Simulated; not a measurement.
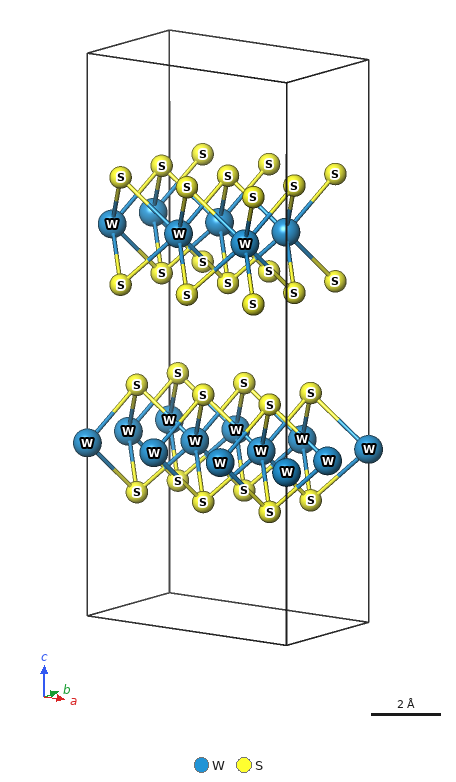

**Figure 1.** The structure as given in the input (ball-and-stick view of the 3 × 2 repeat of the cell, with the vacuum cut short, seen slightly off an axis). An atom can appear more than once, as a periodic image.

Geometry relaxation, with input and output: WS2 (part 1 of 2)

System: WS2 (slab, 6 atoms in the cell).
Method: DFT PBE+D3(BJ), scalar-relativistic, plane waves, PAW, PAW set soft_1, no spin polarisation.

The input holds or restrains some coordinates. Forces given for the steps count only the free coordinates.

**The input**
```yaml
crystal:
  lattice:
    - [3.1595986028, 0.0, 0.0]
    - [-1.5797993014, 2.7362926558, 0.0]
    - [0.0, 0.0, 23.803765962]
  atoms:
    - { symbol: W, position: [0.0, 0.0, 0.2552519573] }
    - { symbol: S, position: [0.3333333333, 0.6666666667, 0.3213506382] }
    - { symbol: S, position: [0.3333333333, 0.6666666667, 0.1890457168] }
    - { symbol: W, position: [0.1666666667, 0.3333333333, 0.5224268468] }
    - { symbol: S, position: [0.5, 1.0, 0.5886312821] }
    - { symbol: S, position: [0.5, 1.0, 0.4563270101] }
basis:
  ecutwfc: 420
kpoints:
  mp_grid: { grid: [9, 9, 1] }
hamiltonian:
  xc: pbe
  pseudopotentials: { kind: paw, paw: { folder: soft_1 } }
  dispersion: d3bj
scf:
  occupations: { method: gaussian, width: 0.05 }
output:
  forces: true
  eigenvalues: true
relax:
  adjacent_minimum: "off"
  f_tol: 0.003
  max_steps: 20
  constraints: [{ site: 2 }, { sites: [0, 1, 3, 4, 5], fix: xy }]
efield:
  axis: 3
  dipole_correction: true
  ramp_width: 0.04
```

Hardware: 1 thread of Intel Xeon (Granite Rapids), 32 GiB of memory available, shared host.

Run as:
```bash
dft run input.yaml --threads 1 --pin off --max-ram 3072MiB --backend cpu --events-out ev --progress --plain --runs-dir out
```

**The program's output**
```
Engine: dft, x86_64-unknown-linux-gnu
Pseudopotentials: kind: paw
Pseudopotential: W, paw, valence charge 14, recommended cutoff 420 eV (normal), [file]
Pseudopotential: S, paw, valence charge 6, recommended cutoff 420 eV (normal), [file]
Functional definition: PBE
  parameter kappa = 0.804
  parameter beta = 0.06672455060314922
  exchange = pbe_x(kappa = kappa, mu = beta*pi^2/3)
  correlation = pbe_c(beta = beta)
Crystal: 6 atoms, lattice volume = 205.798 Å³
Basis set: ecut = 420 eV, 3979 PW (Γ), exchange–correlation on 48×48×320 points (8 copies of the dense FFT grid, shifted against one another)
Bands: 32, of which v1, the nominal top of the filled ones, is band 26 counted from 1 (25 counted from 0)
Symmetry: 2 space group operations
Space group: Cm (ITA 8), of the structure as read, at distance tolerance 5.9e-5 Å
k-points: 25 of 81 (time reversal used)
Non-local potential: W, projectors of the file, l = 0: 3, l = 1: 2, l = 2: 2, l = 3: 1
Non-local potential: S, projectors of the file, l = 0: 2, l = 1: 2, l = 2: 1
PAW form: soft (Blöchl's): semilocal exchange-correlation on the pseudo side does not see the compensation charge
PAW one-centre angular grid: W, 590 points (default); XC on 64 Gauss nodes
PAW one-centre angular grid: S, 110 points (default); XC on 64 Gauss nodes
Initial density: superposition of atomic densities (neutral atoms: chi_scale 0, normalization atom)
Initial wavefunctions: pseudopotential atomic-orbital guess
Functional: x = pbe(κ = 0.804, μ = 0.2195149727645171), c = pbe(β = 0.06672455060314922)
SCF iter   1: F=—  HF=-24387.967293 eV  |F-HF|=—  |Δ(HF+E_count)|=         —  Δρ=3.41e-2  dr2=2.72e0  ethr=3.10e-3  p=0.000 e·Å  D=3.45e-7 V/Å  ΔV_dip=-0.00 eV  dr2_dipole=1.68e-6  V_vac-E_F(+/−)=5.61/5.61 eV  ⟨swp⟩=9.8  Hψ=4758  notcnv=0
efield: sawtooth ramp at fractional position 0.8688 (placed from the atoms, in the widest stretch of the axis that holds none; the zero of the levels goes with the place), width 0.0400; the density the first Hamiltonian is built on has a dipole p = 0.000 e·Å; the dipole correction subtracts the counter field D = 3.45e-7 V/Å, which shifts the + side's vacuum level by -0.00 eV against the − side's; the planar-averaged density in the ramp window peaks in size at 4.9e-7 e/Å³
preconditioner: auto → none  [insulator: Δε(μ)=1.520 eV  Ē_g=8.730 eV  σ=0.050 eV  W_gap=1.00  n_scr=16 (ndim 8)  ℏωp=15.5 eV  f_vac=0.457  D(μ)=0.00/eV (n_scr^D=0)  ε∞_Penn≈4.2]
SCF iter   2: F=—  HF=-24387.229992 eV  |F-HF|=—  |Δ(HF+E_count)|=   7.37e-1  Δρ=1.50e-2  dr2=5.52e-1  ethr=3.10e-3  p=0.001 e·Å  D=8.59e-4 V/Å  ΔV_dip=-0.02 eV  dr2_dipole=7.33e-6  V_vac-E_F(+/−)=4.84/4.86 eV  ⟨swp⟩=3.9  Hψ=2223  notcnv=0  defer=36
SCF iter   3: F=—  HF=-24387.290223 eV  |F-HF|=—  |Δ(HF+E_count)|=   6.02e-2  Δρ=1.27e-2  dr2=9.48e-1  ethr=1.06e-3  p=-0.001 e·Å  D=-6.91e-4 V/Å  ΔV_dip=0.02 eV  dr2_dipole=1.14e-4  V_vac-E_F(+/−)=4.25/4.23 eV  ⟨swp⟩=4.0  Hψ=1734  notcnv=0  defer=37
SCF iter   4: F=—  HF=-24387.144652 eV  |F-HF|=—  |Δ(HF+E_count)|=   1.46e-1  Δρ=5.51e-3  dr2=4.71e-2  ethr=1.06e-3  p=0.002 e·Å  D=2.03e-3 V/Å  ΔV_dip=-0.05 eV  dr2_dipole=1.39e-4  V_vac-E_F(+/−)=4.62/4.67 eV  ⟨swp⟩=3.4  Hψ=1428  notcnv=0  defer=36
SCF iter   5: F=—  HF=-24387.153039 eV  |F-HF|=—  |Δ(HF+E_count)|=   8.39e-3  Δρ=2.39e-3  dr2=1.43e-1  ethr=9.06e-5  p=-0.010 e·Å  D=-8.45e-3 V/Å  ΔV_dip=0.20 eV  dr2_dipole=5.32e-3  V_vac-E_F(+/−)=4.90/4.70 eV  ⟨swp⟩=4.4  Hψ=1765  notcnv=0  defer=38
SCF iter   6: F=—  HF=-24387.139180 eV  |F-HF|=—  |Δ(HF+E_count)|=   1.39e-2  Δρ=4.62e-4  dr2=7.27e-4  ethr=9.06e-5  p=0.000 e·Å  D=3.66e-4 V/Å  ΔV_dip=-0.01 eV  dr2_dipole=2.07e-6  V_vac-E_F(+/−)=4.59/4.60 eV  ⟨swp⟩=3.6  Hψ=1380  notcnv=0  defer=37
SCF iter   7: F=—  HF=-24387.139359 eV  |F-HF|=—  |Δ(HF+E_count)|=   1.79e-4  Δρ=2.52e-4  dr2=1.13e-3  ethr=1.40e-6  p=-0.003 e·Å  D=-2.37e-3 V/Å  ΔV_dip=0.06 eV  dr2_dipole=5.27e-4  V_vac-E_F(+/−)=4.60/4.54 eV  ⟨swp⟩=3.0  Hψ=1577  notcnv=0  defer=37
SCF iter   8: F=—  HF=-24387.139265 eV  |F-HF|=—  |Δ(HF+E_count)|=   9.38e-5  Δρ=1.61e-4  dr2=3.78e-4  ethr=1.40e-6  p=0.002 e·Å  D=2.14e-3 V/Å  ΔV_dip=-0.05 eV  dr2_dipole=1.84e-4  V_vac-E_F(+/−)=4.55/4.61 eV  ⟨swp⟩=2.1  Hψ=1105  notcnv=0  defer=36
SCF iter   9: F=—  HF=-24387.139220 eV  |F-HF|=—  |Δ(HF+E_count)|=   4.52e-5  Δρ=6.66e-5  dr2=4.41e-5  ethr=7.26e-7  p=0.001 e·Å  D=1.08e-3 V/Å  ΔV_dip=-0.03 eV  dr2_dipole=1.67e-5  V_vac-E_F(+/−)=4.57/4.59 eV  ⟨swp⟩=2.0  Hψ=946  notcnv=0  defer=36
SCF iter  10: F=—  HF=-24387.139131 eV  |F-HF|=—  |Δ(HF+E_count)|=   8.93e-5  Δρ=3.98e-5  dr2=1.14e-5  ethr=8.47e-8  p=0.001 e·Å  D=6.82e-4 V/Å  ΔV_dip=-0.02 eV  dr2_dipole=7.23e-7  V_vac-E_F(+/−)=4.57/4.59 eV  ⟨swp⟩=2.2  Hψ=1209  notcnv=0  defer=36
iter 11 did not close the SCF: its close was put off until two iterations running show no level that it waits for move by more than its bar (scf_convergence_deferred on its scf_iter line)
SCF iter  11: F=-24387.139129 eV  HF=-24387.139129 eV  |F-HF|=2.90e-8  |Δ(HF+E_count)|=   1.50e-6  Δρ=1.14e-5  dr2=1.53e-7  ethr=4.33e-10  p=0.001 e·Å  D=5.95e-4 V/Å  ΔV_dip=-0.01 eV  dr2_dipole=1.46e-8  V_vac-E_F(+/−)=4.57/4.59 eV  ⟨swp⟩=14.7  Hψ=5167  notcnv=0
SCF iter  12: F=-24387.139129 eV  HF=-24387.139129 eV  |F-HF|=3.63e-8  |Δ(HF+E_count)|=   3.92e-8  Δρ=4.84e-6  dr2=5.90e-8  ethr=2.95e-10  p=0.001 e·Å  D=5.83e-4 V/Å  ΔV_dip=-0.01 eV  dr2_dipole=5.23e-11  V_vac-E_F(+/−)=4.57/4.59 eV  ⟨swp⟩=3.0  Hψ=3114  notcnv=0
SCF 1 converged in 12 iterations: F = -24387.139129 eV  dr2 = 5.90e-8
  greatest PAW one-centre occupation: 0.999 electrons in one spin orbital (limit 2), on the W atom at site 3 (counted from 0), in its partial waves of l = 0
relax step   1: F+E_penalty+E_count = -24387.13912942 eV  Δ(F+E_penalty+E_count) = +0.000e0 eV  max|allowed force component| = 3.087e-2 eV/Å  Δτ_max = 0.0000 Å  (12 SCF iters, dr2 threshold 2.25e-7 eV, accepted)
Initial density: handed on by an earlier stage of this run
Initial wavefunctions: those handed on with the density
iter 1 solved again at ethr=1.14e-4 eV; its pass at ethr=3.10e-3 eV (dr2=5.92e-2 eV) is discarded
SCF iter   1: F=—  HF=-24387.147433 eV  |F-HF|=—  |Δ(HF+E_count)|=         —  Δρ=6.18e-3  dr2=5.82e-2  ethr=1.14e-4  p=0.001 e·Å  D=5.83e-4 V/Å  ΔV_dip=-0.01 eV  dr2_dipole=2.97e-3  V_vac-E_F(+/−)=4.60/4.61 eV  ⟨swp⟩=2.1  Hψ=3616  notcnv=0  defer=38
efield: sawtooth ramp at fractional position 0.8688 (handed on by an earlier solve), width 0.0400; the density the first Hamiltonian is built on has a dipole p = 0.001 e·Å; the dipole correction subtracts the counter field D = 5.83e-4 V/Å, which shifts the + side's vacuum level by -0.01 eV against the − side's; the planar-averaged density in the ramp window peaks in size at 3.3e-7 e/Å³
preconditioner: auto → none  [insulator: Δε(μ)=1.638 eV  Ē_g=8.422 eV  σ=0.050 eV  W_gap=1.00  n_scr=16 (ndim 8)  ℏωp=15.5 eV  f_vac=0.460  D(μ)=0.00/eV (n_scr^D=0)  ε∞_Penn≈4.4]
SCF iter   2: F=—  HF=-24387.177586 eV  |F-HF|=—  |Δ(HF+E_count)|=   3.02e-2  Δρ=3.88e-3  dr2=3.29e-1  ethr=1.12e-4  p=-0.040 e·Å  D=-3.55e-2 V/Å  ΔV_dip=0.85 eV  dr2_dipole=7.49e-2  V_vac-E_F(+/−)=5.34/4.49 eV  ⟨swp⟩=5.3  Hψ=2053  notcnv=0  defer=49  recentre
SCF iter   3: F=—  HF=-24387.146470 eV  |F-HF|=—  |Δ(HF+E_count)|=   3.11e-2  Δρ=4.69e-3  dr2=6.20e-2  ethr=1.12e-4  p=0.009 e·Å  D=8.21e-3 V/Å  ΔV_dip=-0.20 eV  dr2_dipole=9.00e-3  V_vac-E_F(+/−)=4.48/4.68 eV  ⟨swp⟩=4.7  Hψ=2135  notcnv=0  defer=38
SCF iter   4: F=—  HF=-24387.140162 eV  |F-HF|=—  |Δ(HF+E_count)|=   6.31e-3  Δρ=2.81e-3  dr2=7.09e-3  ethr=1.12e-4  p=-0.003 e·Å  D=-2.67e-3 V/Å  ΔV_dip=0.06 eV  dr2_dipole=2.30e-5  V_vac-E_F(+/−)=4.66/4.60 eV  ⟨swp⟩=3.8  Hψ=1138  notcnv=0  defer=38
SCF iter   5: F=—  HF=-24387.139955 eV  |F-HF|=—  |Δ(HF+E_count)|=   2.07e-4  Δρ=6.28e-4  dr2=1.34e-3  ethr=1.36e-5  p=0.003 e·Å  D=2.44e-3 V/Å  ΔV_dip=-0.06 eV  dr2_dipole=2.46e-4  V_vac-E_F(+/−)=4.60/4.66 eV  ⟨swp⟩=2.2  Hψ=1412  notcnv=0  defer=38
SCF iter   6: F=—  HF=-24387.139826 eV  |F-HF|=—  |Δ(HF+E_count)|=   1.29e-4  Δρ=2.82e-4  dr2=2.28e-4  ethr=2.58e-6  p=-0.001 e·Å  D=-5.39e-4 V/Å  ΔV_dip=0.01 eV  dr2_dipole=5.46e-5  V_vac-E_F(+/−)=4.61/4.60 eV  ⟨swp⟩=2.4  Hψ=1208  notcnv=0  defer=38
SCF iter   7: F=—  HF=-24387.139807 eV  |F-HF|=—  |Δ(HF+E_count)|=   1.82e-5  Δρ=1.24e-4  dr2=1.95e-5  ethr=4.38e-7  p=0.000 e·Å  D=2.08e-4 V/Å  ΔV_dip=-0.00 eV  dr2_dipole=8.29e-7  V_vac-E_F(+/−)=4.60/4.61 eV  ⟨swp⟩=2.3  Hψ=1264  notcnv=0  defer=38
SCF iter   8: F=—  HF=-24387.139714 eV  |F-HF|=—  |Δ(HF+E_count)|=   9.40e-5  Δρ=6.44e-5  dr2=5.76e-6  ethr=3.76e-8  p=0.000 e·Å  D=3.70e-4 V/Å  ΔV_dip=-0.01 eV  dr2_dipole=2.66e-8  V_vac-E_F(+/−)=4.60/4.61 eV  ⟨swp⟩=2.1  Hψ=1196  notcnv=0  defer=38
SCF iter   9: F=—  HF=-24387.139713 eV  |F-HF|=—  |Δ(HF+E_count)|=   8.19e-7  Δρ=1.17e-5  dr2=5.02e-7  ethr=1.11e-8  p=0.000 e·Å  D=4.32e-4 V/Å  ΔV_dip=-0.01 eV  dr2_dipole=6.31e-10  V_vac-E_F(+/−)=4.60/4.61 eV  ⟨swp⟩=2.0  Hψ=1216  notcnv=0  defer=38
SCF iter  10: F=—  HF=-24387.139713 eV  |F-HF|=—  |Δ(HF+E_count)|=   1.54e-8  Δρ=8.03e-6  dr2=3.15e-7  ethr=9.65e-10  p=0.001 e·Å  D=4.48e-4 V/Å  ΔV_dip=-0.01 eV  dr2_dipole=2.08e-10  V_vac-E_F(+/−)=4.60/4.61 eV  ⟨swp⟩=2.9  Hψ=1419  notcnv=0  defer=38
SCF iter  11: F=-24387.139713 eV  HF=-24387.139713 eV  |F-HF|=2.68e-8  |Δ(HF+E_count)|=   3.51e-8  Δρ=4.13e-6  dr2=4.35e-8  ethr=1.15e-10  p=0.001 e·Å  D=4.53e-4 V/Å  ΔV_dip=-0.01 eV  dr2_dipole=1.89e-10  V_vac-E_F(+/−)=4.60/4.61 eV  ⟨swp⟩=13.2  Hψ=4467  notcnv=0
SCF 2 converged in 11 iterations: F = -24387.139713 eV  dr2 = 4.35e-8
  greatest PAW one-centre occupation: 0.999 electrons in one spin orbital (limit 2), on the W atom at site 0 (counted from 0), in its partial waves of l = 0
relax step   2: F+E_penalty+E_count = -24387.13971261 eV  Δ(F+E_penalty+E_count) = -5.832e-4 eV  max|allowed force component| = 6.431e-2 eV/Å  Δτ_max = 0.1106 Å  (11 SCF iters, dr2 threshold 5.96e-8 eV, accepted)
```
